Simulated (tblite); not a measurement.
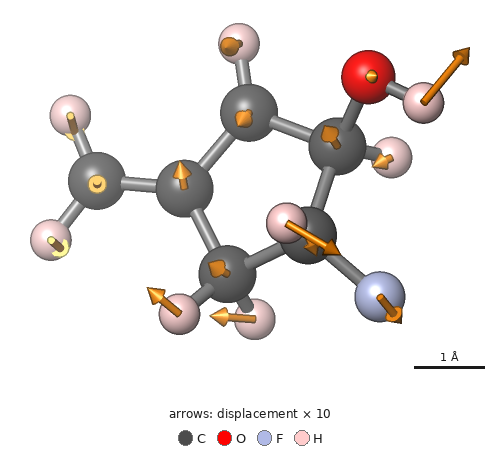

A relaxation of C6H8FO (multiplicity 2). The starting structure is drawn; orange arrows show the displacements, magnified 10 times. The two geometries are superimposed by the best rigid fit.

Style: ball-and-stick. Shown at a tilt.

Computed with GFN2-xTB geometry optimisation, gas phase (tblite 0.8.0). 

Q: Atoms of which element are displaced furthest, and by how much?

A: Hydrogen: up to 0.12 Å, against 0.07 Å for fluorine.

Q: Describe the change and its energy.

A: The atom that moves furthest after the best rigid fit is an H atom (0.12 Å). By element the largest moves are H 0.12 Å, F 0.07 Å, C 0.06 Å, O 0.02 Å. Among the contacts that change: C–C 1.435 → 1.383 Å, C–O 1.431 → 1.406 Å, C–C 1.523 → 1.546 Å, C–F 1.360 → 1.380 Å. Among the angles between lasting bonds that change: C–C–H 113.0° → 108.0°, C–C–C 108.8° → 112.2°, C–C–O 108.5° → 111.7°. Over 42 geometry steps the energy falls by 3.53 kcal/mol.

Run time: the GFN2-xTB geometry optimisation behind this (16 atoms in its input) needed 0.24 s on one thread of Arm Neoverse V1, with a peak memory of 0.18 GiB. The host was shared with other jobs, which can slow a run.
